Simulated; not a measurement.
**The 3-layer 2H-MoTe2 (2H stacking) between two gates**

How do the bands of the 3-layer 2H-MoTe2 (2H stacking) follow a displacement field between two gates?

Main program and level: unnamed code; plane-wave DFT, PBE-D3(BJ), built-in PAW (set soft_1); PAW set soft_1, in the first sound run; inputs show where later runs differ.

## 1. Set-up

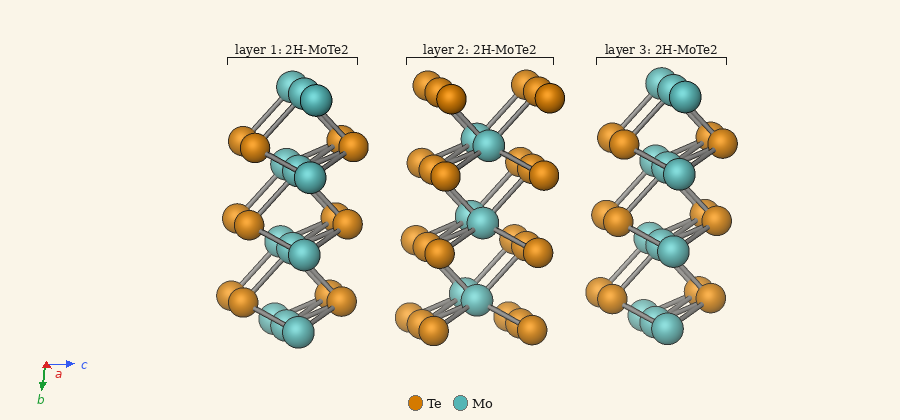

Start, viewed from the side, with the c axis across the page; tellurium orange, molybdenum teal. 2×3×1 cells are drawn. Bonds to atoms that aren't drawn are left out. Some periodic images of atoms are drawn too.

The cell holds 9 atoms: 6 Te and 3 Mo. Its edges and angles: a = 3.550 Å, b = 3.550 Å, c = 66.822 Å, α = 90.0°, β = 90.0°, γ = 120.0°. Regions: layer 1: 2H-MoTe2, 3 atoms (2 Te and 1 Mo); layer 2: 2H-MoTe2, 3 atoms (2 Te and 1 Mo); layer 3: 2H-MoTe2, 3 atoms (2 Te and 1 Mo). Vacuum lies along c.

## 2. Relaxing the slab

The starting cell is a guess, so the in-plane lattice and the atoms are relaxed first, with the slab cut off from its images along the normal.

Input file input.yaml:

```yaml
crystal:
  lattice:
    - [3.55, 0.0, 0.0]
    - [-1.775, 3.0743901834, 0.0]
    - [0.0, 0.0, 66.8223078927]
  atoms:
    - { symbol: Te, position: [0.3333333333, 0.6666666667, 0.365895773] }
    - { symbol: Mo, position: [0.0, 0.0, 0.3941356135] }
    - { symbol: Te, position: [0.3333333333, 0.6666666667, 0.422375454] }
    - { symbol: Te, position: [0.0, 0.0, 0.4717601595] }
    - { symbol: Mo, position: [0.3333333333, 0.6666666667, 0.5] }
    - { symbol: Te, position: [0.0, 0.0, 0.5282398405] }
    - { symbol: Te, position: [0.3333333333, 0.6666666667, 0.577624546] }
    - { symbol: Mo, position: [0.0, 0.0, 0.6058643865] }
    - { symbol: Te, position: [0.3333333333, 0.6666666667, 0.634104227] }
  periodic: [true, true, false]
kpoints:
  mp_grid: { grid: [12, 12, 1] }
hamiltonian:
  xc: pbe
  dispersion: d3bj
  pseudopotentials: { kind: paw, paw: { folder: soft_1 } }
scf:
  occupations: { method: fermi_dirac, width: 0.05 }
  convergence: { dr2_threshold: 1.0e-09 }
relax:
  f_tol: 0.004
  max_steps: 90
  cell: {}
output:
  write_potential: true
  write_density: true
  volumetric_format: npy
```

Started as:

```bash
dft run input.yaml --threads 4 --pin off --max-ram 16384MiB --backend cpu --events-out ev --progress --plain --runs-dir out
```

Numbers of over 12 decimals in the logs are rounded to 6 here.

What it wrote:

```text
Warning: relax.cell: scf.convergence.dr2_threshold = 1e-9 eV is looser than the 1.15435632303e-10 eV advised for a relaxation that steers and ends on the stress (1e-10 eV for each atom of the cell: 9, times the square of relax.cell.stress_2d_tol = 0.05 N/m over 27.9 Å (the atoms' height at the walk's start and 5 Å past either face), 1.791e-2 GPa, over a crystal's default 0.05). What an SCF threshold leaves in a stress goes as its square root, and in the free energy as the threshold itself, and one threshold admits the most on a small cell: [figures from the program's tests cut] Set scf.convergence.dr2_threshold to 1.15435632303e-10 eV or tighter. [rest of the remark cut]
Engine: dft, aarch64-unknown-linux-gnu
Pseudopotentials: kind: paw
Pseudopotential: Te, paw, valence charge 16, recommended cutoff 420 eV (normal), soft_1/Te.paw
Pseudopotential: Mo, paw, valence charge 14, recommended cutoff 420 eV (normal), soft_1/Mo.paw
Functional definition: PBE
  parameter kappa = 0.804
  parameter beta = 0.066725
  exchange = pbe_x(kappa = kappa, mu = beta*pi^2/3)
  correlation = pbe_c(beta = beta)
Crystal: 9 atoms, lattice volume = 729.304 Å³
Basis set: ecut = 420 eV, 14101 PW (Γ), exchange–correlation on 48×48×900 points (8 copies of the dense FFT grid, shifted against one another)
Bands: 83, of which v1, the nominal top of the filled ones, is band 69 counted from 1 (68 counted from 0)
Symmetry: 12 space group operations
Space group: P-6m2 (ITA 187), of the structure as read, at distance tolerance 9.0e-5 Å
k-points: 19 of 144 (time reversal used)
Non-local potential: Te, projectors of the file, l = 0: 2, l = 1: 2, l = 2: 2, l = 3: 1
Non-local potential: Mo, projectors of the file, l = 0: 3, l = 1: 2, l = 2: 2, l = 3: 1
PAW form: soft (Blöchl's): semilocal exchange-correlation on the pseudo side does not see the compensation charge
PAW one-centre angular grid: Te, 590 points (default); XC on 64 Gauss nodes
PAW one-centre angular grid: Mo, 590 points (default); XC on 64 Gauss nodes
Initial density: superposition of atomic densities (neutral atoms: chi_scale 0, normalization atom)
Initial wavefunctions: pseudopotential atomic-orbital guess
Functional: x = pbe(κ = 0.804, μ = 0.219515), c = pbe(β = 0.066725)
SCF iter   1: F=—  HF=-56756.996127 eV  |F-HF|=—  |Δ(HF+E_count)|=         —  Δρ=2.91e-2  dr2=8.94e0  ethr=3.10e-3  ⟨swp⟩=17.8  Hψ=10105  notcnv=0  defer=6
preconditioner: auto → Resta (q_TF=auto, 2.067 Å⁻¹)  ε∞=2.9  [insulator: Δε(μ)=0.794 eV  Ē_g=7.255 eV  σ=0.050 eV  W_gap=1.00  n_scr=84 (ndim 8)  ℏωp=10.1 eV  f_vac=0.671  D(μ)=0.00/eV (n_scr^D=0)  ε∞_Penn≈2.9  vacuum switching on, ρ_ref=3.8e-3 e/Å³]
SCF iter   2: F=—  HF=-56756.078417 eV  |F-HF|=—  |Δ(HF+E_count)|=   9.18e-1  Δρ=1.95e-2  dr2=1.13e1  ethr=3.10e-3  ⟨swp⟩=4.0  Hψ=4065  notcnv=0  defer=60
SCF iter   3: F=—  HF=-56755.066351 eV  |F-HF|=—  |Δ(HF+E_count)|=    1.01e0  Δρ=1.08e-2  dr2=1.18e0  ethr=3.10e-3  ⟨swp⟩=4.0  Hψ=2814  notcnv=0  defer=51
SCF iter   4: F=—  HF=-56754.877233 eV  |F-HF|=—  |Δ(HF+E_count)|=   1.89e-1  Δρ=3.19e-3  dr2=6.87e-2  ethr=8.56e-4  ⟨swp⟩=3.0  Hψ=2698  notcnv=0  defer=48
SCF iter   5: F=—  HF=-56754.871113 eV  |F-HF|=—  |Δ(HF+E_count)|=   6.12e-3  Δρ=9.71e-4  dr2=4.60e-2  ethr=4.98e-5  ⟨swp⟩=3.2  Hψ=3251  notcnv=0  defer=48
SCF iter   6: F=—  HF=-56754.868087 eV  |F-HF|=—  |Δ(HF+E_count)|=   3.03e-3  Δρ=3.74e-4  dr2=1.23e-3  ethr=3.33e-5  ⟨swp⟩=2.6  Hψ=2154  notcnv=0  defer=48
SCF iter   7: F=—  HF=-56754.868230 eV  |F-HF|=—  |Δ(HF+E_count)|=   1.42e-4  Δρ=1.37e-4  dr2=5.67e-4  ethr=8.88e-7  ⟨swp⟩=4.1  Hψ=3199  notcnv=0  defer=50
SCF iter   8: F=—  HF=-56754.868366 eV  |F-HF|=—  |Δ(HF+E_count)|=   1.36e-4  Δρ=2.05e-4  dr2=1.67e-3  ethr=4.11e-7  ⟨swp⟩=2.9  Hψ=2341  notcnv=0  defer=50  recentre
SCF iter   9: F=—  HF=-56754.868245 eV  |F-HF|=—  |Δ(HF+E_count)|=   1.21e-4  Δρ=7.26e-5  dr2=1.63e-4  ethr=4.11e-7  ⟨swp⟩=2.8  Hψ=2234  notcnv=0  defer=50
SCF iter  10: F=—  HF=-56754.868246 eV  |F-HF|=—  |Δ(HF+E_count)|=   1.79e-6  Δρ=1.79e-5  dr2=7.86e-6  ethr=1.18e-7  ⟨swp⟩=2.6  Hψ=2149  notcnv=0  defer=50
SCF iter  11: F=—  HF=-56754.868359 eV  |F-HF|=—  |Δ(HF+E_count)|=   1.12e-4  Δρ=3.65e-6  dr2=8.22e-7  ethr=5.70e-9  ⟨swp⟩=2.9  Hψ=2563  notcnv=0  defer=50
SCF iter  12: F=—  HF=-56754.868359 eV  |F-HF|=—  |Δ(HF+E_count)|=   4.16e-8  Δρ=2.02e-6  dr2=1.01e-7  ethr=5.96e-10  ⟨swp⟩=3.1  Hψ=2603  notcnv=0  defer=50
SCF iter  13: F=—  HF=-56754.868359 eV  |F-HF|=—  |Δ(HF+E_count)|=   5.41e-9  Δρ=9.93e-7  dr2=1.46e-8  ethr=7.35e-11  ⟨swp⟩=3.0  Hψ=2411  notcnv=0  defer=50
SCF iter  14: F=-56754.868359 eV  HF=-56754.868359 eV  |F-HF|=2.91e-11  |Δ(HF+E_count)|=   4.36e-9  Δρ=2.85e-7  dr2=7.55e-10  ethr=1.00e-12  ⟨swp⟩=10.9  Hψ=12682  notcnv=0
SCF 1 converged in 14 iterations: F = -56754.868359 eV  dr2 = 7.55e-10
  greatest PAW one-centre occupation: 0.999 electrons in one spin orbital (limit 2), on the Mo atom at site 1 (counted from 0), in its partial waves of l = 0
relax step   1: F+E_penalty+E_count = -56754.86835870 eV  Δ(F+E_penalty+E_count) = +0.000e0 eV  max|allowed force component| = 1.078e0 eV/Å  Δτ_max = 0.0000 Å  P = -10.579 N/m  Ω = 729.304 Å³  fix = [c, alpha, beta]  reactions: c -0.000 N/m  (14 SCF iters, accepted)
Crystal: 9 atoms, lattice volume = 709.198 Å³
Basis set: ecut = 420 eV, 13777 PW (Γ), exchange–correlation on 48×48×900 points (8 copies of the dense FFT grid, shifted against one another)
Initial density: handed on by an earlier stage of this run
Initial wavefunctions: those handed on with the density
iter 1 solved again at ethr=6.41e-4 eV; its pass at ethr=3.10e-3 eV (dr2=8.85e-1 eV) is discarded
SCF iter   1: F=—  HF=-56754.719837 eV  |F-HF|=—  |Δ(HF+E_count)|=         —  Δρ=8.13e-3  dr2=8.86e-1  ethr=6.41e-4  ⟨swp⟩=3.5  Hψ=11015  notcnv=0
preconditioner: auto → Resta (q_TF=auto, 2.077 Å⁻¹)  ε∞=2.9  [insulator: Δε(μ)=0.687 eV  Ē_g=7.427 eV  σ=0.050 eV  W_gap=1.00  n_scr=62 (ndim 8)  ℏωp=10.2 eV  f_vac=0.679  D(μ)=0.00/eV (n_scr^D=0)  ε∞_Penn≈2.9  vacuum switching on, ρ_ref=4.0e-3 e/Å³]
SCF iter   2: F=—  HF=-56754.717750 eV  |F-HF|=—  |Δ(HF+E_count)|=   2.09e-3  Δρ=6.82e-3  dr2=9.31e-1  ethr=6.41e-4  ⟨swp⟩=4.6  Hψ=2894  notcnv=0
SCF iter   3: F=—  HF=-56754.607193 eV  |F-HF|=—  |Δ(HF+E_count)|=   1.11e-1  Δρ=2.54e-3  dr2=3.28e-2  ethr=6.41e-4  ⟨swp⟩=3.6  Hψ=2751  notcnv=0  defer=68
SCF iter   4: F=—  HF=-56754.601643 eV  |F-HF|=—  |Δ(HF+E_count)|=   5.55e-3  Δρ=2.96e-4  dr2=3.56e-4  ethr=2.38e-5  ⟨swp⟩=3.4  Hψ=2793  notcnv=0  defer=74
[...]
relax step   5: F+E_penalty+E_count = -56755.21681425 eV  Δ(F+E_penalty+E_count) = -4.941e-3 eV  max|allowed force component| = 6.503e-2 eV/Å  Δτ_max = 0.1462 Å  P = +0.344 N/m  Ω = 706.765 Å³  energy of the carried Pulay correction = +1.349e-3 eV  fix = [c, alpha, beta]  reactions: c +0.000 N/m  (14 SCF iters, accepted)
[...]
relax step   6: F+E_penalty+E_count = -56755.21857252 eV  Δ(F+E_penalty+E_count) = -1.758e-3 eV  max|allowed force component| = 6.385e-3 eV/Å  Δτ_max = 0.0301 Å  P = +0.079 N/m  Ω = 708.480 Å³  energy of the carried Pulay correction = +1.244e-3 eV  fix = [c, alpha, beta]  reactions: c +0.000 N/m  (11 SCF iters, accepted)
[...]
relax step   7: F+E_penalty+E_count = -56755.21865529 eV  Δ(F+E_penalty+E_count) = -8.277e-5 eV  max|allowed force component| = 1.350e-3 eV/Å  Δτ_max = 0.0114 Å  P = +0.005 N/m  Ω = 708.556 Å³  energy of the carried Pulay correction = +1.239e-3 eV  fix = [c, alpha, beta]  reactions: c +0.000 N/m  (10 SCF iters, accepted)
Initial wavefunctions: pseudopotential atomic-orbital guess (no wavefunctions were taken with the density)
iter 1 solved again at ethr=1.01e-7 eV; its pass at ethr=3.10e-3 eV (dr2=1.39e-4 eV) is discarded
SCF iter   1: F=—  HF=-56755.217208 eV  |F-HF|=—  |Δ(HF+E_count)|=         —  Δρ=2.09e-5  dr2=7.38e-7  ethr=1.01e-7  ⟨swp⟩=7.4  Hψ=17802  notcnv=0
SCF iter   2: F=—  HF=-56755.217347 eV  |F-HF|=—  |Δ(HF+E_count)|=   1.39e-4  Δρ=9.72e-6  dr2=1.22e-7  ethr=5.35e-10  ⟨swp⟩=4.2  Hψ=4206  notcnv=0
SCF iter   3: F=—  HF=-56755.217347 eV  |F-HF|=—  |Δ(HF+E_count)|=   1.55e-7  Δρ=2.25e-6  dr2=3.01e-8  ethr=8.81e-11  ⟨swp⟩=2.9  Hψ=3317  notcnv=0
SCF iter   4: F=—  HF=-56755.217347 eV  |F-HF|=—  |Δ(HF+E_count)|=   1.30e-8  Δρ=1.24e-6  dr2=6.40e-8  ethr=2.18e-11  ⟨swp⟩=3.0  Hψ=2542  notcnv=0
SCF iter   5: F=—  HF=-56755.217347 eV  |F-HF|=—  |Δ(HF+E_count)|=   2.92e-9  Δρ=5.08e-7  dr2=6.91e-9  ethr=2.18e-11  ⟨swp⟩=2.5  Hψ=1923  notcnv=0
SCF iter   6: F=—  HF=-56755.217347 eV  |F-HF|=—  |Δ(HF+E_count)|=  6.11e-10  Δρ=2.17e-7  dr2=1.99e-9  ethr=5.01e-12  ⟨swp⟩=2.6  Hψ=2234  notcnv=0
SCF iter   7: F=-56755.217347 eV  HF=-56755.217347 eV  |F-HF|=2.46e-9  |Δ(HF+E_count)|=   2.06e-9  Δρ=5.68e-8  dr2=5.82e-11  ethr=1.00e-12  ⟨swp⟩=18.1  Hψ=12430  notcnv=0
SCF 8 converged in 7 iterations: F = -56755.217347 eV  dr2 = 5.82e-11
relax step   8: F+E_penalty+E_count = -56755.21734697 eV  Δ(F+E_penalty+E_count) = +1.308e-3 eV  max|allowed force component| = 1.191e-3 eV/Å  Δτ_max = 0.0000 Å  P = +0.008 N/m  Ω = 708.556 Å³  fix = [c, alpha, beta]  reactions: c +0.000 N/m  stress off target by 8.01e-3 N/m on what of the cell is left free  SCF on the basis re-selected at this cell (its energy is not comparable with the rows above)  (7 SCF iters)
basis re-selected at this cell: Δ(F+E_penalty+E_count) = +1.308e-3 eV, ΔP = +0.003 N/m vs the last step (what re-selecting the basis moved, of the pressure what is left beyond the Pulay correction that the steps carried, after the strain that the cell walked since its last selection, with what the two solves' SCF thresholds leave and, on support functions, any second-order correction that the steps lacked; it is no m [...]
WARN: The input density's exchange-correlation potential varies sharply where the density is thin. Do not read a vacuum level from v_tot or v_xc, or from such a field of the output density. On a cell that repeats whose density bears no net charge and no dipole along the vacuum's axis use v_es (v_loc + v_h of the components); under efield.dipole_correction with no amplitude use v_es + v_field, which holds any external [...]
dispersion: the relaxed geometry stands within reach of a switch of an atom's C6, across which e_disp changes (each atom's share, over what another start of this relaxation can change, counted as every distance, over a cell that relax.cell.fix or crystal.periodic holds in part: site 1 (Mo), some 0.19 eV, crossed with farther neighbours; site 4 (Mo), some 0.22 eV, crossed with farther neighbours; site 7 (Mo), some 0.19 eV, crossed with farther neighbours; some 0.60 eV in sum): a start on the other side of the switch can end at another minimum, lower or higher, and the walk did not compare the two: [rest of the remark cut]
SCF converged after 7 iterations
Free energy (F): -56755.217347 eV
Harris-Foulkes:  -56755.217347 eV  (|F-HF|=2.46e-9)
Internal energy: -56755.217296 eV  (E = F + TS)
E sigma→0 (E₀):  -56755.217322 eV
Entropy (-TS):   -0.000051 eV (-0.006 meV/atom)
Fermi energy:    -4.279379 eV
--- Per-component energies (eV) ---
  E_band       = -4083.045090
  E_kinetic    = 2305.702553
  E_local      = -1637059.222198  (includes V_loc(G=0)·N_el)
  E_nonlocal   = 847.733617
  E_hartree    = 816979.094173
  E_xc         = -1264.326936
  E_vxc        = -1272.227987  (∫ρ·V_xc dr)
  E_paw        = -37668.512575  (= ΣΔE_a)
  E_vpaw       = -2863.213338  (= ΣTr[D̂ρ^β])
  E_aug_tail   = 0.000701  (compensation charges beyond the density's cutoff)
  E_ewald      = 799108.818723
  E_disp       = -4.505355  (pairwise vdW)
  E_smearing   = -0.000051  (= −TS)
  E_closure    = 0.000000  (closes the sum)
  Σ components = -56755.217347   (vs F -56755.217347, Δ=0.00e0)
--- Forces (eV/Å), atoms counted from 1 ---
  atom   1  Te    -0.00000000     0.00000000     0.00019924
  atom   2  Mo    -0.00000000    -0.00000000     0.00003327
  atom   3  Te     0.00000000     0.00000000    -0.00040583
  atom   4  Te     0.00000000    -0.00000000     0.00119077
  atom   5  Mo     0.00000000     0.00000000     0.00000000
  atom   6  Te     0.00000000    -0.00000000    -0.00119077
  atom   7  Te     0.00000000     0.00000000     0.00040583
  atom   8  Mo    -0.00000000    -0.00000000    -0.00003327
  atom   9  Te    -0.00000000     0.00000000    -0.00019924
  max |Σ_I F_I| component: 6.94e-17 eV/Å
--- 2D stress c σ (N/m, compression-positive) ---
        0.008013       0.000000      -0.000000
        0.000000       0.008013      -0.000000
       -0.000000      -0.000000       0.000000
  P = ½ c Tr σ = 0.0080 N/m
--- Band table (eV; the first three rows and the last of 19) ---
  k-point 0: bands = [... 65 lower, -5.6338, -5.6066, -4.7138, -4.6424, -1.7429, -1.7429, -1.6843, -1.6843, ... 10 higher]
  k-point 1: bands = [... 65 lower, -5.5307, -5.5152, -4.7269, -4.6894, -2.1142, -2.0775, -2.0021, -1.9477, ... 10 higher]
  k-point 2: bands = [... 65 lower, -5.5575, -5.5416, -5.0942, -4.9899, -2.8391, -2.7631, -2.6492, -2.5675, ... 10 higher]
  k-point 18: bands = [... 65 lower, -6.5536, -4.9708, -4.8611, -4.7486, -3.6338, -3.6287, -3.6225, -3.4841, ... 10 higher]
  the weakly bound empty levels are not read free of the cell's end (no_gap_told)
--- Relaxed structure (7 steps of the walk, 6 accepted, 1 SCFs on fresh bases) ---
  F+E_penalty+E_count = -56755.21734697 eV   max|allowed force component| = 1.191e-3 eV/Å   (the final SCF, on the basis selected at the relaxed cell)
  cell:  # Å, volume = 708.5562 Å³
    - [3.499138, -2.8233930047266537e-18, 0]
    - [-1.749569, 3.030343, 0]
    - [0, 0, 66.8223078927]
  atoms:
    - { symbol: Te, position: [0.333333, 0.666667, 0.370285] }
    - { symbol: Mo, position: [-1.1617274714902975e-18, -2.17018904013385e-17, 0.397471] }
    - { symbol: Te, position: [0.333333, 0.666667, 0.424688] }
    - { symbol: Te, position: [-3.6860667819690115e-19, -2.17018904013385e-17, 0.472818] }
    - { symbol: Mo, position: [0.333333, 0.666667, 0.500000] }
    - { symbol: Te, position: [3.686066781968041e-19, -2.17018904013385e-17, 0.527182] }
    - { symbol: Te, position: [0.333333, 0.666667, 0.575312] }
    - { symbol: Mo, position: [1.1617274714903483e-18, -2.17018904013385e-17, 0.602529] }
    - { symbol: Te, position: [0.333333, 0.666667, 0.629715] }
```

Wall time 5.9 min (4 threads of Arm Neoverse V1, shared host); peak memory 1.9 GiB; 23 min of CPU time.

The steps of the relaxation:

| step | energy less that of the first step (eV) | largest force component (eV/Å) | volume (Å³) |
| --- | --- | --- | --- |
| 1 | 0.0000 | 1.0783 | 729.30 |
| 2 | 0.2666 | 1.8338 | 709.20 |
| 3 | -0.3223 | 0.2497 | 706.83 |
| 4 | -0.3435 | 0.0647 | 708.50 |
| 5 | -0.3485 | 0.0650 | 706.77 |
| 6 | -0.3502 | 0.0064 | 708.48 |
| 7 | -0.3503 | 0.0014 | 708.56 |
| 8* | -0.3490 | 0.0012 | 708.56 |

Relaxation steps marked * repeat the geometry before them on a plane-wave basis chosen anew for their cell, so energy and pressure can jump there. Relaxation step 2 was tried and not accepted.

Forces are held to the 12 operations that the run works with; a distortion that breaks them can't arise in this run.

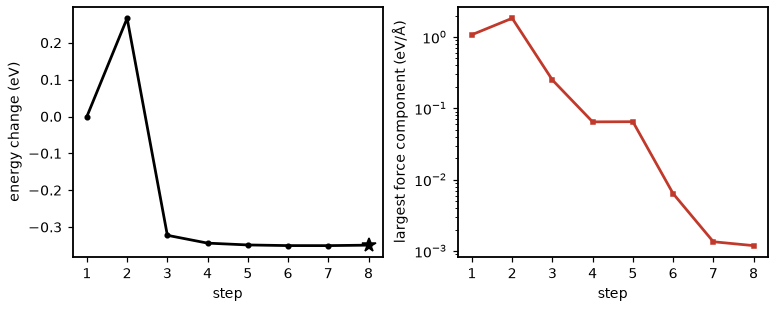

Energy and largest force along the relaxation. Stars mark steps on a basis chosen anew.

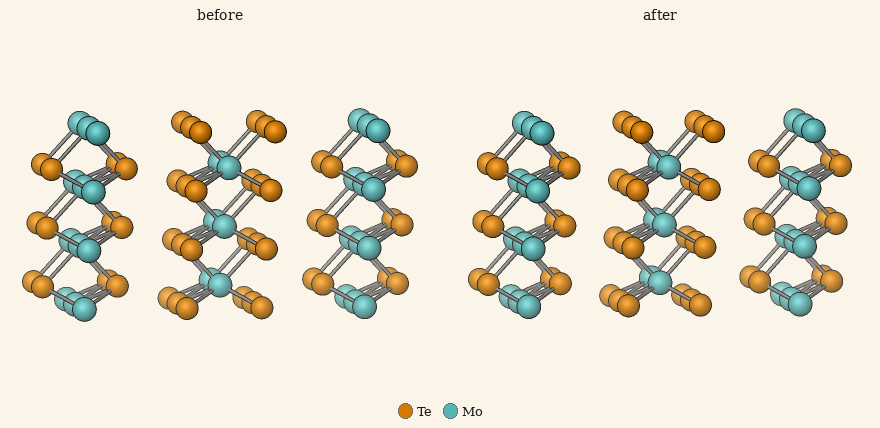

Before and after, at one scale. Bonds to atoms that aren't drawn are left out.

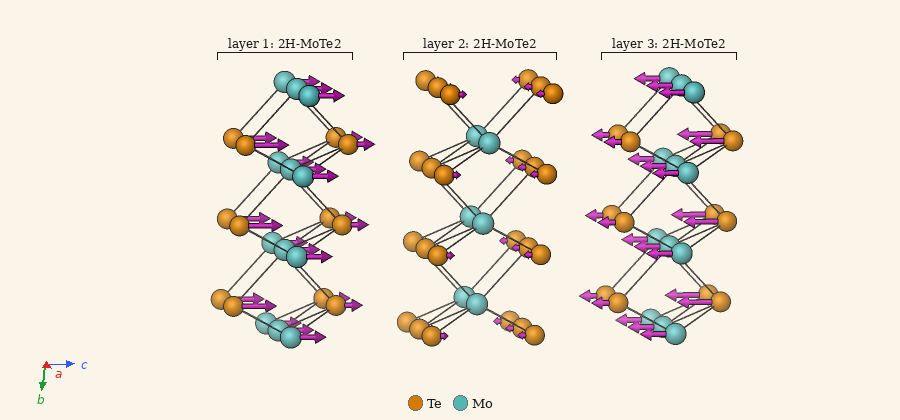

Displacements in the relaxation, exaggerated, measured against the changing cell; the longest in the cell stands for 0.29 Å. Bonds to atoms that aren't drawn are left out. 2×3×1 cells are drawn. Some periodic images of atoms are drawn too.

```
cell as run  before  after  change
      a (Å)   3.550  3.499  -1.4 %
      b (Å)   3.550  3.499  -1.4 %
```

The atoms that moved most (Å, along periodic axes as changes of fractional coordinates times the final cell, across vacuum about the mean position):

```csv
atom,dx,dy,dz,length
Te1,0.000,0.000,0.293,0.293
Te9,0.000,0.000,-0.293,0.293
Mo8,0.000,0.000,-0.223,0.223
Mo2,0.000,0.000,0.223,0.223
Te7,0.000,0.000,-0.155,0.155
Te3,0.000,0.000,0.155,0.155
Te6,0.000,0.000,-0.071,0.071
Te4,0.000,0.000,0.071,0.071
```

The lattice constant a goes from 3.550 to 3.499 Å.

(Part 1 of 3 ends here.)

[Logs are printed without paths, hosts, clocks, repeated set-up lines and the standing remarks that a program may print on its own settings, such as how far it seeks lower states.]

[Hosts, paths, dates, database ids (printed as entryN), source tags and the programs' standing remarks are cut or masked in the printed files.]

[Maps of the electrostatic potential energy from the program leave out the sawtooth potential of an applied field or a dipole correction, so their vacuum need not be flat; planar profiles and work functions include it.]
